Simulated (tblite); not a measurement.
**Frequency calculation, with input and output: C4H8Si (charge +1)**

- system: C4H8Si, charge +1, multiplicity 2
- method: GFN2-xTB harmonic vibrations, gas phase (tblite 0.8.0)

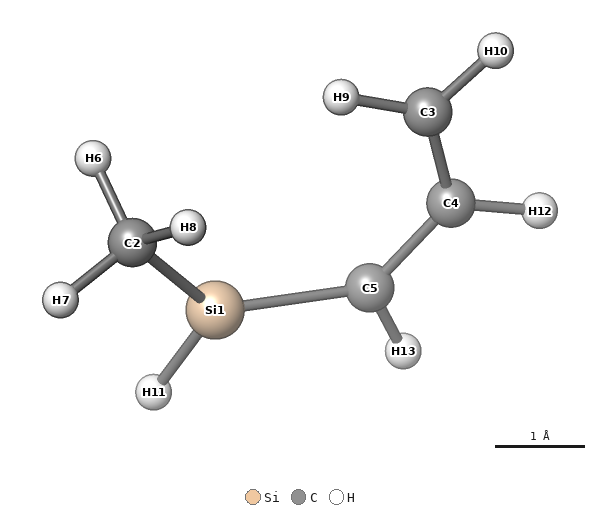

Fig. 1: The structure as given in the input (ball-and-stick view, seen at a tilt; atoms are numbered from 1 in the order of the input). Bond lengths as drawn: C–C 1.36 to 1.40 Å, C–H 1.08 to 1.09 Å, C–Si 1.84 to 1.88 Å and H–Si 1.45 Å.

## The input
```
{"job": {"kind": "ir", "xc": "GFN2-xTB", "basis": "xTB"}, "charge": 1, "multiplicity": 2}
Si    -0.388646    -0.900713     0.703708
C     -1.935773     0.112449     1.032002
C      1.074538     2.101082     0.107680
C      1.831923     0.979420     0.267231
C      1.341601    -0.315352     0.475888
H     -2.406571     0.440540     0.103642
H     -2.677372    -0.484067     1.568888
H     -1.737923     1.000209     1.634945
H     -0.002167     2.068228     0.114948
H      1.534820     3.061276    -0.047907
H     -0.511183    -2.346304     0.619542
H      2.908612     1.087110     0.215891
H      2.097713    -1.096774     0.522539
```

The first line tells a small driver script what to run in tblite; the rest is the geometry in Å.

Hardware: 1 CPU thread, shared host.

Command:
```bash
OMP_NUM_THREADS=1 python <driver script> task.json out
```

## Log
```
mode    cm-1     km/mol
  1      43.1      0.57
  2      96.8      0.57
  3     135.4      0.80
  4     209.0      1.35
  5     229.0     10.22
  6     430.8     10.85
  7     481.1      7.65
  8     521.3     26.86
  9     605.4     68.84
 10     674.9     45.13
 11     698.7      6.85
 12     797.7     65.04
 13     822.9     61.98
 14     866.1    175.76
 15     876.2     13.87
 16     956.9     21.46
 17     986.6      3.56
 18    1128.9      3.53
 19    1281.1      1.45
 20    1316.9     48.11
 21    1347.1     56.44
 22    1385.4     17.35
 23    1401.1     11.32
 24    1403.0     11.76
 25    1499.9      2.29
 26    2375.2    105.15
 27    2981.3      5.82
 28    2987.7      3.02
 29    2996.1      2.37
 30    2997.6     23.79
 31    3059.0      0.05
 32    3106.8     17.15
 33    3149.5      3.98
ZPE 262.270  H(298)-E 284.997  G(298)-E 178.493 kJ/mol  S 357.22 J/(mol K)
```

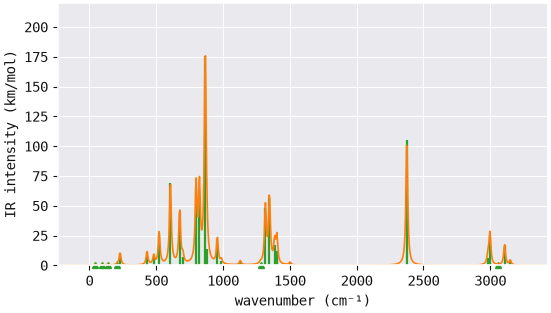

Fig. 2: Harmonic infrared spectrum, unscaled: sticks (degenerate modes added up, dark ones marked on the axis) with a Lorentzian envelope of 16 cm⁻¹ full width, scaled to the tallest stick. 33 modes from 43 to 3150 cm⁻¹, none imaginary. The strongest line is at 866 cm⁻¹ (176 km/mol).

## Summary

```json
{"quantity": "outcome", "value": "converged"}
{"quantity": "total energy", "value": "−376.9260 eV"}
{"quantity": "zero-point energy", "value": "62.6840 kcal/mol"}
{"quantity": "peak memory", "value": "0.44 GiB"}
```

Run time: the GFN2-xTB harmonic vibrations run behind this (13 atoms in its input) needed 0.38 s of wall time on one thread of Arm Neoverse V1. The machine was shared with other jobs.
